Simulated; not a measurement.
# Calculations on C2H6N2Si

**1. Relaxation**

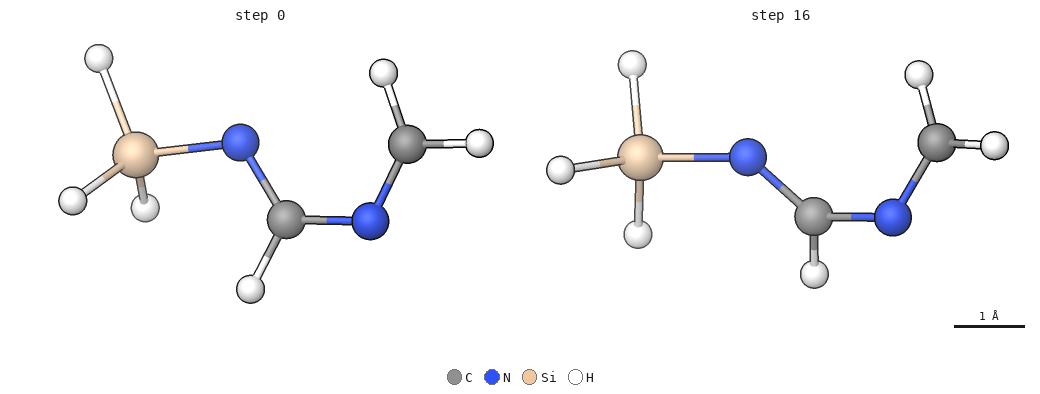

The structure of C₂H₆N₂Si before (left) and after (right) a relaxation, at one scale.

The picture is a ball-and-stick view, seen at a tilt.

The run was meant to prepare an end point of a later path (torsion) calculation, from a guessed geometry; whether the relaxed structure still is that end point isn't judged here.

These are results of RKS PBE0-D4/6-31G, not measurements. Set-up: no spin polarisation; force threshold 0.015 eV/Å; at most 40 steps.

Question: Describe what moved and what it gained.

Answer: Over 14 accepted moves (16 points after the start) the energy falls by 21.4 kcal/mol. Largest force component: 4.8 eV/Å at the start, 0.014 eV/Å at the end. The line search rejected the trial steps at points 3, 11 of the run, counted from 0. The largest move after the best rigid fit is that of an H atom, 1.02 Å. Largest moves by element: H 1.02 Å, N 0.37 Å, Si 0.24 Å, C 0.21 Å. Some distances before and after: N–Si 1.699 → 1.806 Å, H–Si 1.447 → 1.514 Å, C–H 1.149 → 1.086 Å, C–N 1.343 → 1.403 Å. Bond angles that change, for instance: N–C–H 131.2° → 122.8°, C–N–Si 116.9° → 124.8°, H–C–H 110.9° → 118.1°. Among other motions, groups turn about N–Si by about 50°, C–N by about 45°. The run took of the order of 60 core-seconds on a shared host.

**2. Relaxation**

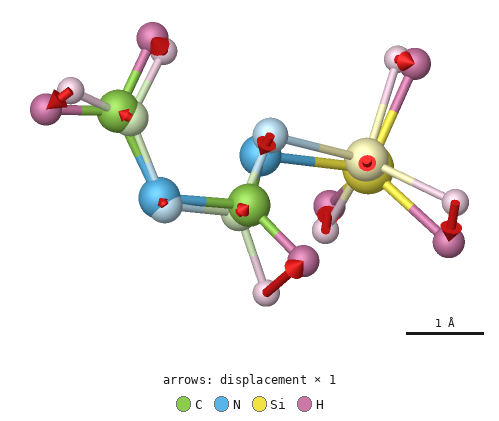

This is a relaxation of C2H6N2Si. The starting structure is drawn faded, the final one solid; red arrows show the displacements, at their true length. The two geometries are superimposed by the best rigid fit.

The picture is a ball-and-stick view, seen from a free direction.

The run was meant to prepare an end point of a later path (torsion) calculation, from a guessed geometry; whether the relaxed structure still is that end point isn't judged here.

The calculation used RKS PBE0-D4/6-31G.

The input:
```yaml
crystal:
  periodic: [false, false, false]
  atoms:
    - { symbol: C, position_ang: [-1.4793, 1.6248, -0.7906] }
    - { symbol: "N", position_ang: [-0.9124, 0.7611, -1.4794] }
    - { symbol: C, position_ang: [-1.16912, 0.79056, -2.79763] }
    - { symbol: "N", position_ang: [-2.036, 1.6055, -3.35774] }
    - { symbol: Si, position_ang: [-2.20384, 1.50853, -5.04597] }
    - { symbol: H, position_ang: [-1.4446, 1.8272, 0.2878] }
    - { symbol: H, position_ang: [-2.1701, 2.3706, -1.3253] }
    - { symbol: H, position_ang: [-0.71097, -0.03936, -3.40931] }
    - { symbol: H, position_ang: [-0.92952, 1.69433, -5.70673] }
    - { symbol: H, position_ang: [-2.78091, 0.19576, -5.34707] }
    - { symbol: H, position_ang: [-3.15091, 2.60662, -5.50044] }
basis:
  gaussian: { orbitals: "6-31G" }
hamiltonian:
  xc: pbe0
  dispersion: d4
relax:
  f_tol: 0.015
  max_steps: 40
```

Command:
```bash
dft run input.yaml --threads 1 --pin off --max-ram 2048MiB --backend cpu --events-out ev --progress --plain --runs-dir out
```

### Which element moves most?

Hydrogen: up to 1.00 Å, against 0.37 Å for nitrogen.

### What happened in the run?

The largest move after the best rigid fit is that of H8, 1.00 Å. Largest moves by element: H 1.00 Å, N 0.37 Å, Si 0.27 Å, C 0.21 Å. Some distances before and after: N4–Si5 1.699 → 1.805 Å, Si5–H9 1.447 → 1.514 Å, N2–C3 1.343 → 1.403 Å, C1–H7 1.149 → 1.094 Å. Among the angles between lasting bonds that change: N2–C1–H6 131.2° → 119.1°, C3–N4–Si5 116.9° → 125.1°, H6–C1–H7 110.9° → 118.1°. Among other motions, groups turn about N4–Si5 by about 50°, N2–C3 by about 45°. Over 16 accepted moves (19 points after the start) the energy falls by 0.995 eV. The largest force component goes from 4.3 to 0.015 eV/Å. The line search rejected the trial steps at points 10, 13, 16 of the run, counted from 0. The forces were under the threshold at step 17 (counted from 0), but the run went on from there. The run took of the order of 70 core-seconds on a shared host.

**3. Path**

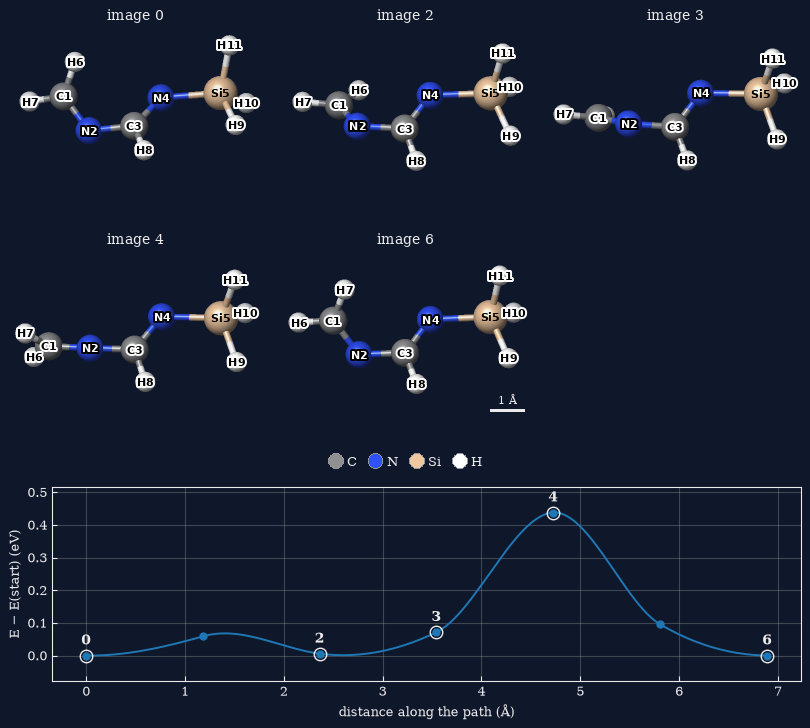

NEB run on C2H6N2Si. Images are numbered from 0 (start) to 6 (end). The picture is a ball-and-stick view, seen from a free direction.

Theory: RKS PBE0-D4/6-31G. Set-up: 5 movable images; climbing image; force threshold 0.05 eV/Å; iteration limit 60; starting path by image-dependent pair potential.

**What happens along the path, and what is the barrier?**

The two ends have the same energy, and the highest point, image 4, lies 0.44 eV above the start. The profile has 2 maxima (images 1, 4) with a dip at image 2 (+0.01 eV), so the process runs in steps. The path has more than one stage, and so few images may leave a stage unresolved. No bond forms or breaks between the ends. Among the angles between lasting bonds that change up to the highest image: C1–N2–C3 121.5° → 178.1°, N2–C1–H7 119.2° → 121.9°. The band converged in 24 iterations. The largest component of the band force went from 2.9 to 0.031 eV/Å. The climbing image converged on the top of the path. Its vibrational analysis gives one imaginary mode (303i cm⁻¹), as a transition state must have.

The run took about 6 core-minutes on a shared host.
